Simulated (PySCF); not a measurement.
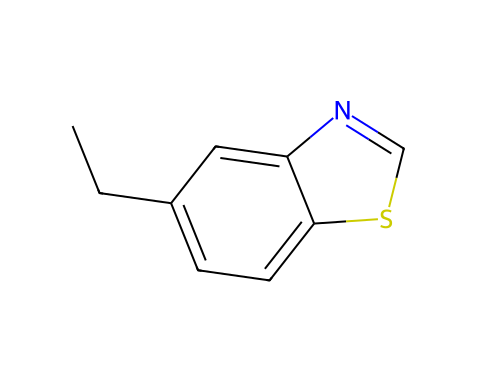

> Write the SMILES.

CCc1ccc2scnc2c1

> What is the molecular formula?

C9H9NS.

> An optimisation with PBE0-D3(BJ)/def2-SVP gave a structure of which point group?

C1. Other conformers may differ.

More results for the same structure follow; atom numbers are the same in all pictures, views and colours differ. The geometry was computed by an optimisation with PBE0-D3(BJ)/def2-SVP. No frequency run is at hand to confirm it as a minimum.

Geometry

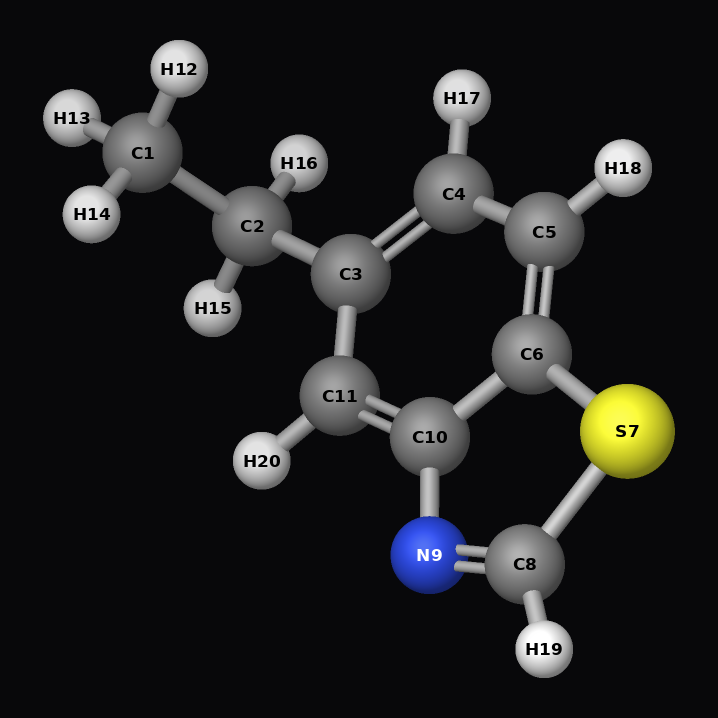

Numbered structure. No frequency run is at hand to confirm it as a minimum.

Give the bond lengths. Leave out bonds to hydrogen.

```json
{"bond": "C1–C2", "length (Å)": "1.527", "order": "single"}
{"bond": "C2–C3", "length (Å)": "1.506", "order": "single"}
{"bond": "C3–C4", "length (Å)": "1.411", "order": "aromatic"}
{"bond": "C3–C11", "length (Å)": "1.391", "order": "aromatic"}
{"bond": "C4–C5", "length (Å)": "1.388", "order": "aromatic"}
{"bond": "C5–C6", "length (Å)": "1.396", "order": "aromatic"}
{"bond": "C6–S7", "length (Å)": "1.736", "order": "aromatic"}
{"bond": "C6–C10", "length (Å)": "1.415", "order": "aromatic"}
{"bond": "S7–C8", "length (Å)": "1.749", "order": "aromatic"}
{"bond": "C8–N9", "length (Å)": "1.287", "order": "aromatic"}
{"bond": "N9–C10", "length (Å)": "1.378", "order": "aromatic"}
{"bond": "C10–C11", "length (Å)": "1.401", "order": "aromatic"}
```

Charges

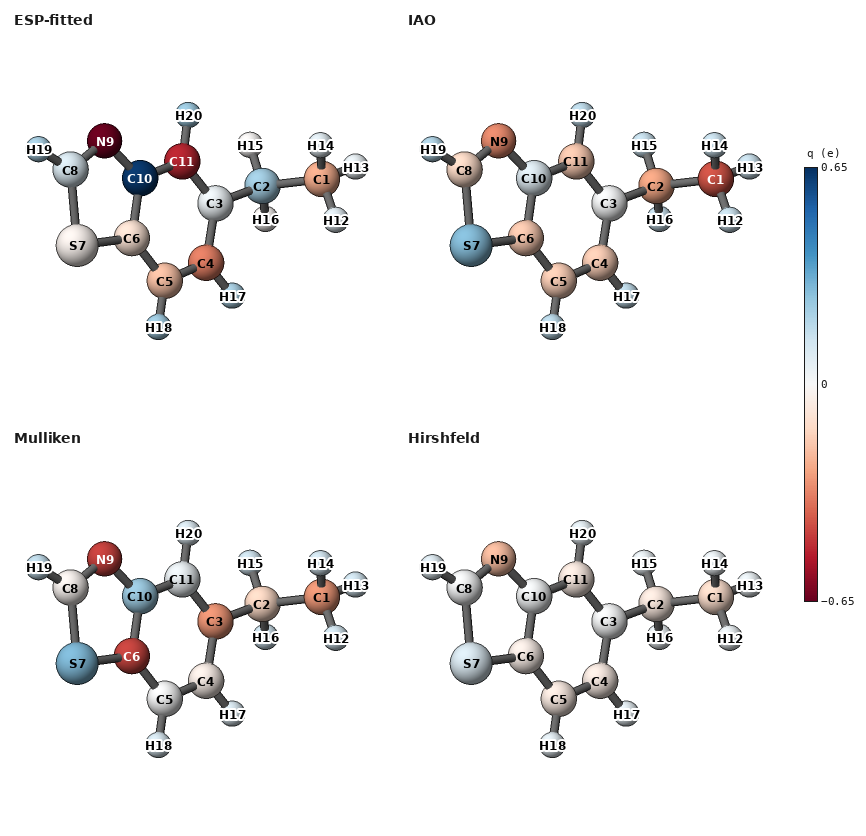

Atomic charges of one calculation by 4 schemes, on one colour scale. No frequency run is at hand to confirm it as a minimum. Method: PBE0/pcSseg-1 in dichloromethane (IEF-PCM) (PySCF 2.14.0).

> Which scheme gives the most polar picture (largest mean size of the charges)?

The ESP-fitted charges are the largest in size here, and the Hirshfeld charges the smallest.

> On which atom do the schemes disagree most?

On C10 (from 0.01 to 0.62 e).

List the charges (e), one line for each set of equivalent atoms.

```tsv
atom	ESP-fitted	IAO	Mulliken	Hirshfeld
C1	−0.24	−0.41	−0.28	−0.11
C2	0.22	−0.25	−0.13	−0.06
C3	0.04	0.01	−0.29	0.01
C4	−0.33	−0.16	−0.04	−0.05
C5	−0.19	−0.16	0.00	−0.06
C6	−0.09	−0.17	−0.43	−0.04
S7	−0.03	0.28	0.29	0.09
C8	0.09	−0.13	−0.02	0.01
N9	−0.64	−0.31	−0.44	−0.20
C10	0.62	0.08	0.24	0.01
C11	−0.49	−0.17	0.04	−0.06
H12	0.07	0.14	0.12	0.04
H13	0.05	0.14	0.13	0.04
H14	0.07	0.14	0.12	0.04
H15	−0.01	0.14	0.13	0.05
H16	−0.01	0.14	0.13	0.04
H17	0.21	0.16	0.09	0.06
H18	0.23	0.17	0.11	0.06
H19	0.20	0.19	0.16	0.08
H20	0.23	0.17	0.09	0.06
```

Quadrupole coupling

No frequency run is at hand to confirm it as a minimum. Electric field gradients from the ground-state density, PBE0/pcSseg-1 in dichloromethane (IEF-PCM) (PySCF 2.14.0), non-relativistic apart from any core potentials.

Give the largest field-gradient component, the quadrupole coupling constant and the asymmetry for 33S at S7 (Q = −67.81 mb), 14N at N9 (Q = 20.44 mb), 2H at H12 (Q = 2.86 mb), 2H at H13 (Q = 2.86 mb).

```json
{"atom": "S7", "V_zz (a.u.)": "1.857", "e²qQ/h (MHz)": "−29.6", "η": "0.76"}
{"atom": "N9", "V_zz (a.u.)": "−0.908", "e²qQ/h (MHz)": "−4.36", "η": "0.15"}
{"atom": "H12", "V_zz (a.u.)": "0.291", "e²qQ/h (MHz)": "0.195", "η": "0.03"}
{"atom": "H13", "V_zz (a.u.)": "0.292", "e²qQ/h (MHz)": "0.196", "η": "0.02"}
```

Ring current

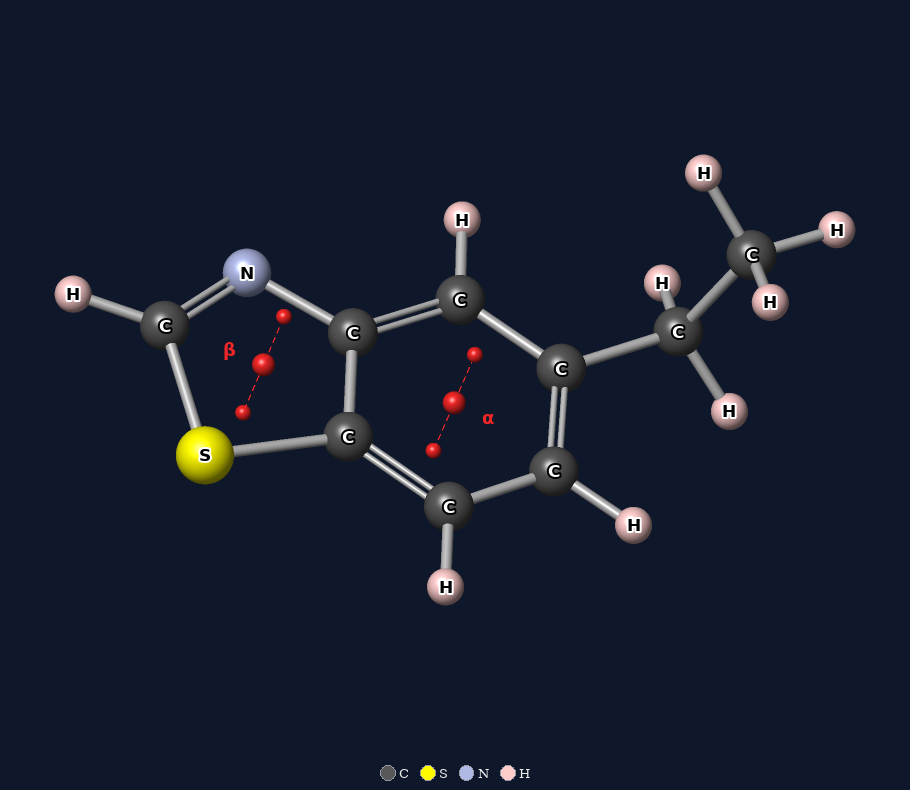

The small points mark where nucleus-independent chemical shifts (NICS) were computed: at the centre of each lettered ring and 1 Å above and below it. No frequency run is at hand to confirm it as a minimum. Properties computed with GIAO PBE0/pcSseg-1 NMR shielding, non-relativistic, IEF-PCM dimethylsulfoxide (PySCF 2.14.0).

Give NICS(0), NICS(1) and the out-of-plane component NICS(1)zz for each ring (means of the two sides).

```tsv
ring	members	NICS(0)	NICS(1)	NICS(1)zz
α	C6	−9.7	−11.8	−28.7
β	C3NS	−10.4	−10.7	−23.5
```

Values in ppm.

> What do the values say about the ring currents?

Ring α: diatropic, as in an aromatic ring. Ring β: diatropic, as in an aromatic ring. NICS is one index among several.

Mulliken values depend strongly on the basis set and can even reverse the polarity of a bond.

Wall-clock times with 20 atoms in the input: PBE0/pcSseg-1 NMR shielding (2 runs), 74 to 82 s each; PBE0-D3(BJ)/def2-SVP geometry optimisation, 2.4 min. They ran on one thread (processor not recorded). The times give a sense of scale, and aren't a controlled comparison.
